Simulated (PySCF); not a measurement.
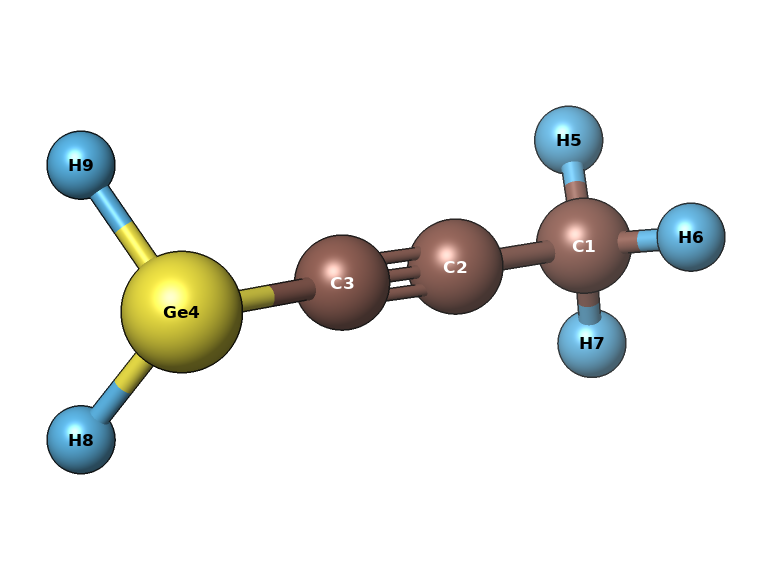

Charge 0, doublet. The computed structure is the end point of a GFN2-xTB optimisation. No frequency run is at hand to confirm it as a minimum. Method: UKS B3LYP, def2-TZVP-core on Ge, pcH-1 on C H, non-relativistic (PySCF 2.14.0).

Give the isotropic hyperfine couplings (Fermi-contact term alone) of C1, C2, C3, H5, H6, H7, H8, H9.

```json
{"atom": "C1", "isotope": "13C", "a_iso (MHz)": "−5.6"}
{"atom": "C2", "isotope": "13C", "a_iso (MHz)": "14.6"}
{"atom": "C3", "isotope": "13C", "a_iso (MHz)": "19.3"}
{"atom": "H5", "isotope": "1H", "a_iso (MHz)": "10.9"}
{"atom": "H6", "isotope": "1H", "a_iso (MHz)": "26.3"}
{"atom": "H7", "isotope": "1H", "a_iso (MHz)": "3.5"}
{"atom": "H8", "isotope": "1H", "a_iso (MHz)": "126.1"}
{"atom": "H9", "isotope": "1H", "a_iso (MHz)": "126.2"}
```

The geometry is semi-empirical. Around Ge such bond lengths and angles can be off by a tenth of an ångström or more and by several degrees, and values that hang on the shape move with them.

The PySCF run behind this (9 atoms in its input) took 1.9 min of wall time on one thread of Arm Neoverse N1, with a peak memory of 0.78 GiB. The host was shared with other jobs, which can slow a run.
